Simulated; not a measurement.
# C4H7Al: molecular dynamics, part 2 of 2

Aim: follow the molecule's vibrations and see whether its bonds hold. The start is relaxed first. Runs: 40 steps of 2.5 fs under a Nosé-Hoover thermostat at 500 K; 250 steps of 0.5 fs under a Nosé-Hoover thermostat at 2000 K. SMILES of the start: C#[C][AlH][CH2]C.

UKS PBE/STO-3G.

### Step 8. The output, continued: dynamics from the start

Output, continued, shortened:

```text
md step   174: t =    87.00 fs  T =  2124.2 K  F+E_penalty+E_count = -10713.42041932 eV  E_kin = 2.745748 eV  conserved = -10714.31763667 eV  (30 SCF iters)
[...]
md step   193: t =    96.50 fs  T =  1614.7 K  F+E_penalty+E_count = -10714.87060454 eV  E_kin = 2.087162 eV  conserved = -10714.32446350 eV  (28 SCF iters)
[...]
md step   212: t =   106.00 fs  T =  1298.8 K  F+E_penalty+E_count = -10714.91681353 eV  E_kin = 1.678783 eV  conserved = -10714.32846297 eV  (26 SCF iters)
[...]
md step   231: t =   115.50 fs  T =  2545.5 K  F+E_penalty+E_count = -10712.24933044 eV  E_kin = 3.290290 eV  conserved = -10714.31991451 eV  (31 SCF iters)
[...]
md step   249: t =   124.50 fs  T =  1352.7 K  F+E_penalty+E_count = -10714.54761040 eV  E_kin = 1.748504 eV  conserved = -10714.33031997 eV  (28 SCF iters)
[...]
Atom 2 at     0.287946    -0.075673     1.460014 Å, force    -1.028789     0.816936    -0.393611 eV/Å
Atom 3 at     0.935188    -0.498129    -0.252623 Å, force    -1.736545    -1.866150    -4.351829 eV/Å
Atom 4 at    -0.448440    -1.243865    -1.200564 Å, force     1.101760    -0.273575     0.301520 eV/Å
Atom 5 at    -0.283517     3.774183    -0.087287 Å, force    -0.194250     1.524494    -0.872297 eV/Å
Atom 6 at     0.159277    -1.407834     2.319344 Å, force    -0.121881     1.747683    -0.015937 eV/Å
Atom 7 at     1.857679    -1.124724    -0.398978 Å, force    -0.873522    -0.565312     0.461639 eV/Å
Atom 8 at     1.156008     0.286434    -0.998922 Å, force    -0.172753     0.898137     0.564450 eV/Å
Atom 9 at    -1.427829    -0.669833    -1.196203 Å, force     0.855410    -0.245036     1.148793 eV/Å
Atom 10 at    -0.661190    -2.349762    -0.977619 Å, force     0.270767     1.437277     0.477847 eV/Å
Atom 11 at    -0.312161    -1.274913    -2.323298 Å, force     1.147447     0.296441     0.755221 eV/Å
Dipole moment:     0.119491    -0.139726     0.250859 e Å
```

Run time: 14 min. Hardware: 1 thread of Arm Neoverse V1, shared host; peak memory 0.12 GiB.

### Step 9. The trajectory

One step in 18; energies are changes from step 0:

```csv
time (fs),T (K),potential energy change (meV/atom),conserved energy change (meV/atom)
0.0,2000,0.0,0.00
9.0,2625,229.0,1.70
18.0,1290,292.9,2.12
27.0,2099,224.5,1.42
36.0,1387,160.6,1.21
45.0,1487,241.0,1.77
54.0,1366,235.9,1.72
63.0,1709,166.5,1.17
72.0,1981,178.3,1.15
81.0,2043,328.0,2.46
90.0,2465,181.3,1.13
99.0,3007,92.9,0.93
108.0,1794,171.1,1.28
117.0,2733,390.4,3.22
125.0,1491,181.3,0.90
```

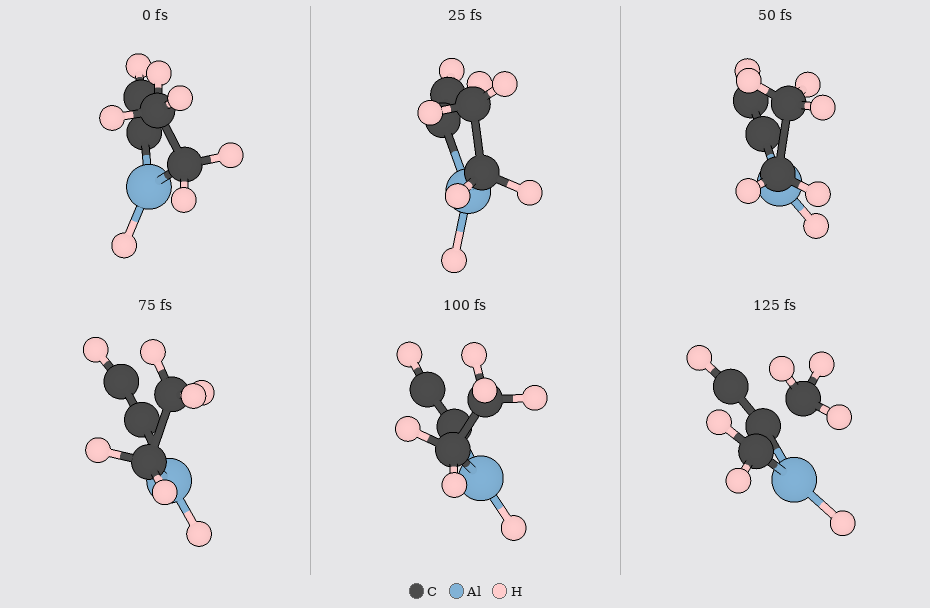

Six frames of the run, seen from a free direction. Sticks join atoms within a bonding distance in each frame.

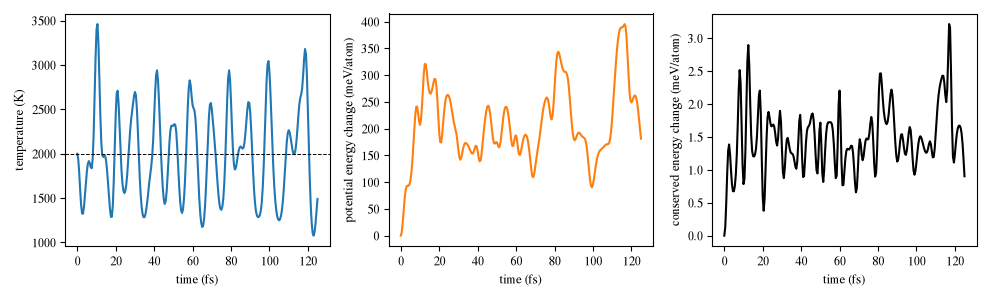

Time series of the run, each on its own scale. The dashed line is the set temperature.

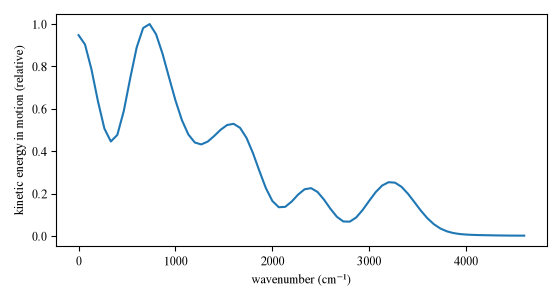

Power spectrum of the mass-weighted velocities; a run of 125 fs resolves no finer than about 530 cm⁻¹.

Maxima of the velocity power spectrum (cm⁻¹, relative height; resolution about 530 cm⁻¹): 730 (100), 1600 (53), 3200 (25).

### Step 10. Positions and forces

Positions (Å) and forces (eV/Å):

```xyz
12
time_fs=15.5 T=1811 dE=3.1843
C    -1.026    2.991    0.969   -0.618   -0.505    1.142
C    -0.293    2.011    0.788    0.432   -2.825    1.274
Al    0.639    0.035    1.291   -0.412    4.798   -2.419
C     0.522   -1.378    0.047   -1.611   -1.746   -1.970
C    -0.072   -0.936   -1.428   -0.162    3.501   -1.561
H    -1.799    3.668    1.439    1.222   -0.459   -1.184
H     1.839    0.342    2.079    0.547   -0.177    1.207
H    -0.534   -1.740    0.279    1.211   -0.981    0.828
H     1.303   -2.287    0.110   -1.941    2.160   -0.436
H     0.395   -0.482   -2.397    1.435   -1.353    1.945
H    -0.703    0.046   -1.275    0.220   -2.246    0.578
H    -0.705   -1.720   -1.886   -0.323   -0.167    0.598
12
time_fs=31.0 T=2515 dE=1.7040
C    -0.953    2.913    0.998    1.866   -2.212   -1.005
C    -0.263    1.908    0.745    0.043   -1.063    1.766
Al    0.589    0.142    1.305   -1.945   -0.389   -4.416
C     0.569   -1.469   -0.104    1.222    4.894    2.745
C    -0.197   -0.892   -1.310    0.341   -3.019   -1.639
H    -1.393    3.876    0.932   -0.801    1.127    0.151
H     1.055   -0.041    2.638    0.791    0.007    2.129
H     0.441   -2.420    0.375   -1.046   -1.163    0.112
H     1.609   -1.413   -0.449    0.552   -0.690    0.355
H     0.685   -0.655   -1.914   -0.556    0.620   -1.252
H    -0.758    0.015   -1.167   -0.948    0.818    0.408
H    -0.805   -1.673   -1.885    0.480    1.071    0.645
12
time_fs=47.0 T=1750 dE=2.5516
C    -0.737    2.761    0.873   -1.073    1.806   -0.230
C    -0.234    1.670    0.942   -0.935    3.562   -1.695
Al    0.489    0.170    1.217    1.197   -2.884    1.060
C     0.737   -1.137    0.019    1.535   -3.914   -5.518
C    -0.284   -0.883   -1.326    2.073    1.308    2.793
H    -1.250    3.701    0.769   -0.181    0.519    0.047
H     0.244   -0.010    2.573    0.193   -1.027    3.440
H     0.441   -2.213    0.189    0.143    0.939    1.246
H     1.849   -1.327   -0.312   -1.895    0.816    0.149
H     0.292   -0.457   -2.262   -1.936   -0.595    1.907
H    -1.131   -0.353   -0.787    0.776    1.194   -1.703
H    -0.803   -1.815   -1.423    0.102   -1.724   -1.495
12
time_fs=62.5 T=1965 dE=1.8813
C    -0.681    2.920    0.683   -0.717    0.419    0.964
C    -0.287    1.786    0.979    0.004   -0.092    0.229
Al    0.407    0.011    1.346    0.830    1.557   -1.841
C     0.881   -0.964   -0.259    1.569   -4.486    4.002
C    -0.295   -0.936   -1.152   -3.174   -2.589   -3.218
H    -1.185    3.938    0.716    0.946   -1.480   -0.447
H     0.603   -0.705    2.636   -0.237    0.116    0.590
H     0.789   -1.977    0.266   -0.274    0.455    0.268
H     1.843   -1.315   -0.769   -0.791    2.067    0.062
H     0.155   -0.414   -1.945   -0.616    2.117   -2.502
H    -1.297   -0.554   -0.846    0.861    0.959    0.483
H    -0.698   -1.901   -1.703    1.599    0.956    1.408
12
time_fs=78.0 T=2601 dE=2.6614
C    -0.666    3.007    0.629    1.558   -4.147    1.145
C    -0.324    1.864    1.026    0.097    0.327   -0.494
Al    0.397   -0.044    1.411   -0.596   -0.364    0.364
C     0.986   -1.079   -0.248   -1.296    2.107   -0.046
C    -0.376   -0.940   -1.262   -1.075    0.835    2.396
H    -0.715    3.915    0.068   -0.442    0.969   -0.165
H     0.514   -0.732    2.886   -0.223    1.203   -1.631
H     1.596   -2.130   -0.270   -1.800    2.989   -0.087
H     1.602   -0.160   -0.475    0.877   -1.254   -1.083
H    -0.752   -0.203   -2.065    2.404   -0.095    0.881
H    -1.271   -0.836   -0.568    0.665   -0.405   -0.326
H    -0.532   -1.882   -1.714   -0.169   -2.164   -0.954
12
time_fs=94.0 T=1286 dE=2.2425
C    -0.485    2.841    0.580    0.179   -1.663    0.445
C    -0.272    1.733    1.087    0.042    0.918   -1.440
Al    0.352   -0.047    1.398   -0.863    2.024    3.026
C     0.912   -0.747   -0.260   -2.883   -2.487   -0.557
C    -0.406   -1.067   -1.204    1.063    1.846    1.254
H    -0.696    3.724   -0.006   -0.088    0.480    0.156
H     0.159   -0.009    3.017    0.636   -1.321   -1.827
H     1.438   -1.703   -0.432    1.323    0.888    0.499
H     1.099    0.124   -0.857    2.728    0.613   -0.184
H    -0.490   -0.026   -1.552   -0.706   -0.390   -1.732
H    -1.378   -1.142   -0.672    0.123   -1.633   -0.233
H    -0.024   -1.812   -1.971   -1.553    0.723    0.594
12
time_fs=109.5 T=2230 dE=2.3691
C    -0.380    2.724    0.508   -1.251    4.019   -0.023
C    -0.213    1.649    1.043   -0.957    1.836    1.255
Al    0.288    0.031    1.451    1.773   -4.778   -0.222
C     0.828   -0.539   -0.332    0.360   -2.129    2.343
C    -0.424   -1.100   -1.195    3.002    1.232    0.299
H    -0.696    3.826    0.464    0.719   -1.950   -0.540
H     0.569   -1.226    2.457   -0.760    2.145   -0.499
H     1.266   -1.535    0.042    0.199    1.045   -1.178
H     1.699    0.057   -0.722   -1.127   -0.338   -0.749
H    -1.128   -0.276   -1.586    0.774   -1.525    0.509
H    -0.811   -1.808   -0.418   -0.965    0.183   -1.185
H     0.168   -1.664   -1.983   -1.768    0.260   -0.012
12
time_fs=125.0 T=1491 dE=2.1760
C    -0.351    2.876    0.455    0.378   -3.435    2.524
C    -0.274    1.852    1.163    0.374   -0.336   -0.599
Al    0.288   -0.076    1.460   -1.029    0.817   -0.394
C     0.935   -0.498   -0.253   -1.736   -1.866   -4.352
C    -0.448   -1.244   -1.201    1.102   -0.274    0.301
H    -0.283    3.774   -0.087   -0.194    1.524   -0.872
H     0.159   -1.408    2.319   -0.122    1.748   -0.016
H     1.858   -1.125   -0.399   -0.874   -0.565    0.462
H     1.156    0.286   -0.999   -0.173    0.898    0.564
H    -1.428   -0.670   -1.196    0.855   -0.245    1.149
H    -0.661   -2.350   -0.978    0.271    1.437    0.478
H    -0.312   -1.275   -2.323    1.147    0.296    0.755
```

Reading of run 2. Against a set 2000 K the second half averages 1973 K with a spread of 543 K. A thermostat time of 3 fs is as short as the fastest vibrations or shorter, so the thermostat can drive swings of its own. The conserved energy strays from its start by at most 3.22 meV/atom, 1.5 % of the mean kinetic energy, so a step of 0.5 fs is short enough over this time. The bonds all hold.

### Step 11. What came out

What follows sums up all 2 parts.

```
                                     quantity                                     value
                      relaxation of the start                   5 moves, 0.903 eV lower
                                run 1: length                        40 steps of 2.5 fs
      run 1: temperature, first and last step                             500 and 299 K
              run 1: temperature, second half            mean 389 K, from 171 to 1654 K
         run 1: potential energy, second half  +581 meV/atom from this run's first step
run 1: largest change of the conserved energy                          5811.12 meV/atom
                run 1: bonds formed or broken                                         1
                                run 2: length                       250 steps of 0.5 fs
      run 2: temperature, first and last step                           2000 and 1491 K
              run 2: temperature, second half          mean 1973 K, from 1077 to 3180 K
         run 2: potential energy, second half  +224 meV/atom from this run's first step
run 2: largest change of the conserved energy                             3.22 meV/atom
                run 2: bonds formed or broken                                         0
```

What this shows: Mean temperatures of the second halves: none that means anything (unstable run), 1973 K. Bonds changed in run 1 (an artefact of the unstable or too long step). A run of 125 fs with 12 atoms shows the motion but fixes no equilibrium value. The nuclei move classically, without zero-point motion, which matters most for hydrogen. The basis is very small, so the numbers are rough.
